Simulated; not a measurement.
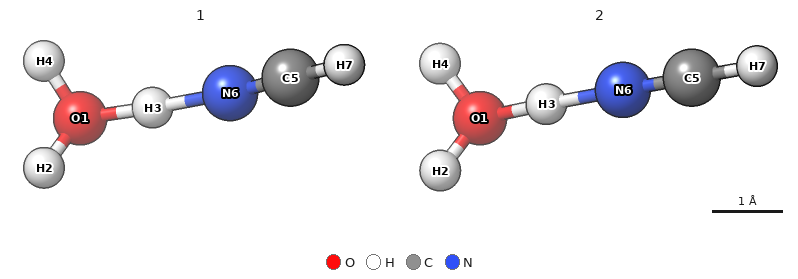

Two geometries of CH4NO (charge +1) (coarse preliminary run), drawn at one scale. One is the start of a relaxation, the other its converged end. Style: ball-and-stick. Shown at a tilt.

The calculation used an electronic-structure code, RKS PBE-D4/def2-SVP. (force threshold 0.03 eV/Å; at most 250 steps)

Which of the two is the end point?

Structure 2 is the relaxed one. H7 moves most after the best rigid fit: 0.23 Å. Largest moves by element: H 0.23 Å, N 0.20 Å, C 0.06 Å, O 0.01 Å. Among the contacts that change: C5–H7 1.062 → 1.095 Å, C5–N6 1.137 → 1.157 Å, O1–H3 1.160 → 1.178 Å, O1–H2 0.972 → 0.982 Å. Among the angles between lasting bonds that change: H3–N6–C5 171.6° → 178.7°, N6–C5–H7 176.5° → 180.0°, H2–O1–H3 112.4° → 115.6°. The energy falls by 8.94 kJ/mol in 5 geometry steps. Largest force component: 2.3 eV/Å at the start, 0.0033 eV/Å at the end. The run took 4.6 s on 2 threads of Arm Neoverse V1, on a shared host.
